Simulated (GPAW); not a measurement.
# The basis that the transmission of a Zr chain with an O atom bridging one bond needs, part 2 of 2

How well does a Zr chain with an O atom bridging one bond conduct at low bias, and how far do basis and functional move the answer?

GPAW 26.7.0; GPAW LCAO, PAW setups; Landauer transmission from Green's functions with principal layers (ASE), zero bias.

So far, transmission at the Fermi level (one spin): step 2 (double-zeta polarised basis, PBE, GPAW) 2.63; step 3 (basis szp(dzp), PBE, GPAW) 2.58; step 4 (basis sz(dzp), PBE, GPAW) 2.56; step 5 (RPBE) 2.61.

## Step 8: Broadening 1e-05, temperature 1000: eta = 1e-05 and temperature = 1000

The broadening keeps the Green's functions finite; too large a value absorbs electrons where channels are open and leaks them where none are. Temperature enters only through the Fermi window.

This step: GPAW LCAO, PAW setups; Landauer transmission from Green's functions with principal layers (ASE), zero bias (GPAW 26.7.0).

run.py reads:

```python
import json
import numpy as np
from ase import Atoms
from ase.transport.calculators import TransportCalculator
from gpaw import GPAW, FermiDirac
from gpaw.lcao.tools import get_lcao_hamiltonian
from scipy.linalg import eigh

# The junction with lead layers at both ends, along the third cell vector
device = Atoms(
    ['Zr', 'Zr', 'Zr', 'Zr', 'Zr', 'Zr', 'O', 'Zr', 'Zr', 'Zr', 'Zr', 'Zr', 'Zr'],
    positions=[
        [4.50000, 4.50000, 1.30000],
        [4.50000, 4.50000, 3.90000],
        [4.50000, 4.50000, 6.50000],
        [4.50000, 4.50000, 9.10000],
        [4.50000, 4.50000, 11.70000],
        [4.50000, 4.50000, 14.30000],
        [5.49937, 4.50000, 15.70000],
        [4.50000, 4.50000, 17.10000],
        [4.50000, 4.50000, 19.70000],
        [4.50000, 4.50000, 22.30000],
        [4.50000, 4.50000, 24.90000],
        [4.50000, 4.50000, 27.50000],
        [4.50000, 4.50000, 30.10000]],
    cell=[[9.0, 0.0, 0.0], [0.0, 9.0, 0.0], [0.0, 0.0, 31.4]],
    pbc=True)

# One principal layer of the lead: the first 4 atoms of the device
lead = Atoms(
    ['Zr', 'Zr', 'Zr', 'Zr'],
    positions=[
        [4.50000, 4.50000, 1.30000],
        [4.50000, 4.50000, 3.90000],
        [4.50000, 4.50000, 6.50000],
        [4.50000, 4.50000, 9.10000]],
    cell=[[9.0, 0.0, 0.0], [0.0, 9.0, 0.0], [0.0, 0.0, 10.4]],
    pbc=True)

settings = dict(mode='lcao', basis='dzp', xc='PBE', h=0.18,
                occupations=FermiDirac(0.1), maxiter=250,
                mixer=dict(beta=0.1, nmaxold=8, weight=100.0),
                convergence=dict(density=0.0001))
energies = np.arange(-2, 2 + 1e-9, 0.05)
eta = 1e-05
n1, n2 = 1, 1
# k and -k transmit alike, so half of the mesh across the current serves
mesh = [(i, j) for i in range(n1) for j in range(n2) if (i, j) <= (-i % n1, -j % n2)]
weights = np.array([1 if (i, j) == (-i % n1, -j % n2) else 2 for i, j in mesh]) / (n1 * n2)

# [... helper functions left out ...]
fermi_lead = ground_state(lead, (1, 1, 11), 'lead.txt')
fermi_device = ground_state(device, (1, 1, 3), 'device.txt')
# [... loop over the mesh left out, but for ...]
        # Shift the lead onto the potential of the device's first layer
        shift = ((H[:, 0, 0] - H0[:, 0, 0]) / S0[0, 0]).real.mean()
# [...]
kT = 8.617333e-5 * 1000
bias = [0.1, 0.2, 0.5, 1.0, 1.5, 2.0]
# [... integrals and printing left out ...]
```

Command:

```sh
$ OMP_NUM_THREADS=1 OPENBLAS_NUM_THREADS=1 python run.py
```

The log of the run:

```text
basis functions: device 361, principal layer 116
Fermi level: lead -1.7895 eV, device -1.7794 eV; lead shifted by 0.0076 eV
largest coupling past the next layer 1.05e-05 eV, largest misfit of the first layer 0.035 eV
  E-E_F (eV)   T (one spin)  [channel counts left out]
    -2.000    6.5737e-01
    -1.950    7.7366e-01
    -1.900    8.6921e-01
    -1.850    9.3803e-01
    -1.800    9.7985e-01
    -1.750    9.9811e-01
    -1.700    9.9714e-01
    -1.650    9.7968e-01
    -1.600    9.4264e-01
    -1.550    8.9201e-01
    -1.500    9.3871e-01
    -1.450    9.5061e-01
    -1.400    9.5820e-01
    -1.350    9.6550e-01
    -1.300    9.7409e-01
    -1.250    9.8492e-01
[...]
1.650    2.1729e+00
     1.700    2.0441e+00
     1.750    1.8573e+00
     1.800    1.6154e+00
     1.850    1.3952e+00
     1.900    1.3396e+00
     1.950    1.0513e+00
     2.000    8.1737e-01
conductance at 1000 K: 2.9329 G0 a cell; thermopower -35.27 uV/K
current from the zero-bias T(E) at 0.1 V: 22.741 uA
current from the zero-bias T(E) at 0.2 V: 45.576 uA
current from the zero-bias T(E) at 0.5 V: 114.95 uA
current from the zero-bias T(E) at 1.0 V: 231.5 uA
current from the zero-bias T(E) at 1.5 V: 345.82 uA
current from the zero-bias T(E) at 2.0 V: 451.88 uA
```

Elapsed: 3 min, on 1 thread of Arm Neoverse V2, shared host; peak memory 1.8 GiB.

Numbers from this step:

| Property | Result |
| --- | --- |
| conductance | 2.933 G₀ |
| largest coupling past the next principal layer | 1.05e-5 eV |
| largest misfit of the first principal layer | 0.03502 eV |
| shift that aligns the lead | 0.007630 eV |
| transmission at the Fermi level (one spin) | 2.636 |

One spin. Table of transmission, zone mean by energy, zero at the Fermi level:

```tsv
energy (eV)	transmission, zone mean
-2.0000	0.657
-1.7500	0.998
-1.5000	0.939
-1.2500	0.985
-1.0000	1.36
-0.7500	1.46
-0.5000	1.70
-0.2500	2.03
0.0000	2.64
0.2500	4.07
0.5000	4.31
0.7000	4.41
0.7500	4.40
1.0000	4.07
1.2500	2.69
1.5000	2.44
1.7500	1.86
2.0000	0.817
```

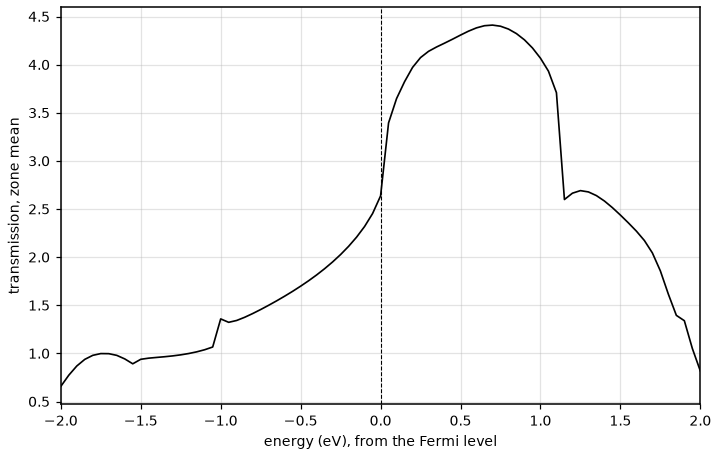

Transmission, zone mean against energy.

Not self-consistent under bias; the bias window is split evenly. Current through one cell, from the zero-bias transmission against bias:

```tsv
bias (V)	current through one cell, from the zero-bias transmission (μA)
0.100	22.7
0.200	45.6
0.500	115
1.000	232
1.500	346
2.000	452
```

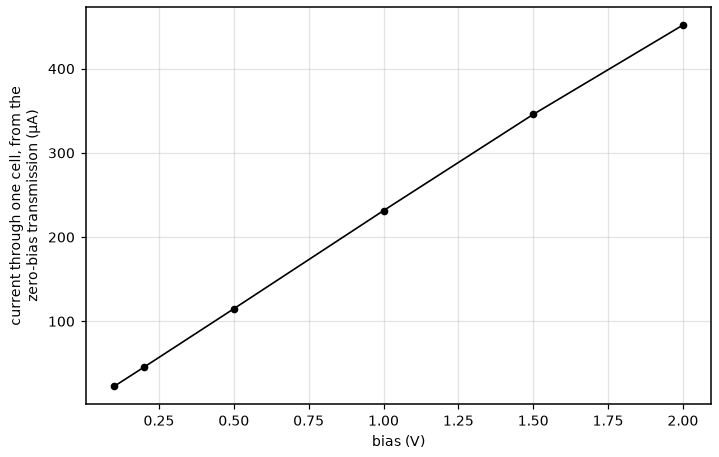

Current through one cell, from the zero-bias transmission against bias.

Transmission of the three most open eigenchannels against energy, zero at the Fermi level:

```tsv
energy (eV)	channel 1	channel 2	channel 3
-2.000	0.657	1.1e-9	0
-1.500	0.934	0.00342	0.00128
-1.000	0.962	0.230	0.159
-0.500	0.988	0.425	0.174
0.000	1.000	0.775	0.639
0.500	0.998	0.997	0.993
1.000	0.960	0.942	0.871
1.500	0.961	0.617	0.522
2.000	0.816	0.00121	7.9e-10
```

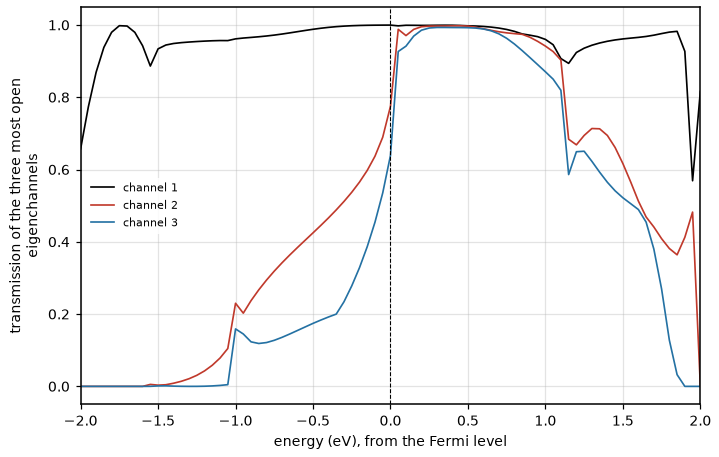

Transmission of the three most open eigenchannels against energy.

With these changes, and at 1000 K in place of 300 K, the conductance is 2.93 G₀ against 2.80 in the dzp run; T at the Fermi level, which temperature doesn't enter, is 2.64 against 2.63.

## Step 9: Another change of settings

A last run, with other settings again.

run.py: that of step 8 with these lines changed.

```diff
@@ -28,11 +28,8 @@
 
-# One principal layer of the lead: the first 4 atoms of the device
+# One principal layer of the lead: the first 1 atoms of the device
 lead = Atoms(
-    ['Zr', 'Zr', 'Zr', 'Zr'],
+    ['Zr'],
     positions=[
-        [4.50000, 4.50000, 1.30000],
-        [4.50000, 4.50000, 3.90000],
-        [4.50000, 4.50000, 6.50000],
-        [4.50000, 4.50000, 9.10000]],
-    cell=[[9.0, 0.0, 0.0], [0.0, 9.0, 0.0], [0.0, 0.0, 10.4]],
+        [4.50000, 4.50000, 1.30000]],
+    cell=[[9.0, 0.0, 0.0], [0.0, 9.0, 0.0], [0.0, 0.0, 2.6]],
     pbc=True)
@@ -40,3 +37,3 @@
 settings = dict(mode='lcao', basis='dzp', xc='PBE', h=0.18,
-                occupations=FermiDirac(0.1), maxiter=250,
+                occupations=FermiDirac(0.1), maxiter=50,
                 mixer=dict(beta=0.1, nmaxold=8, weight=100.0),
@@ -44,3 +41,3 @@
 energies = np.arange(-2, 2 + 1e-9, 0.05)
-eta = 1e-05
+eta = 0.0001
 n1, n2 = 1, 1
@@ -57,3 +54,3 @@
 # [...]
-kT = 8.617333e-5 * 1000
+kT = 8.617333e-5 * 300
 bias = [0.1, 0.2, 0.5, 1.0, 1.5, 2.0]
```

The log of the run:

```text
LinAlgError: The leading minor of order 20 of B is not positive definite. The factorization of B could not be completed and no eigenvalues or eigenvectors were computed.
```

Wall time 2.4 min (1 thread); peak memory 1.7 GiB.

The run ended with an error.

The program's message: “LinAlgError: The leading minor of order 20 of B is not positive definite. The factorization of B could not be completed and no eigenvalues or eigenvectors were computed.”

The change that led to it: n_lead = 1 and period = 2.6.

## Step 10: Results

| Quantity | Value |
| --- | --- |
| conductance | 2.80 G₀ |
| transmission at the Fermi level, mean of the spins | 2.63 |

In words: In the dzp basis the junction conducts 2.80 G₀ at 300 K, with T = 2.63 a spin at the Fermi level; the sz basis reaches that conductance within 10 %. At the Fermi level the three most open eigenchannels pass 1.00, 0.77 and 0.64. Measured against the first run (dzp), the nearest curve is that of dzp-RPBE (r.m.s. 0.065) and the farthest that of sz (0.23). Over the compared runs wall time goes from 77 s (sz) to 175 s (dzp-RPBE), on a shared host. The geometry was built from estimated bond lengths and not relaxed, so the numbers describe this model structure. The run had no spin polarisation, so a magnetic state, which chains and small molecules with open shells often have, wasn't tested. An evenly spaced straight chain is an idealisation: free chains tend to dimerise, zigzag or, where a band edge lies near the Fermi level, turn magnetic. The currents use the zero-bias T(E) throughout, which holds only while the bias is small against the distance to the nearest feature. Within about eight thermal energies of the Fermi level ln T(E) bends sharply from one computed energy to the next, or the lead's channel count changes, so the thermal averages, above all the thermopower, rest on an interpolation that may be rough.

[Logs are printed without paths, hosts, clocks, repeated set-up lines and the standing remarks that a program may print on its own settings, such as how far it seeks lower states.]

[Hosts, paths, dates, database ids (printed as entryN), source tags and the programs' standing remarks are cut or masked in the printed files.]
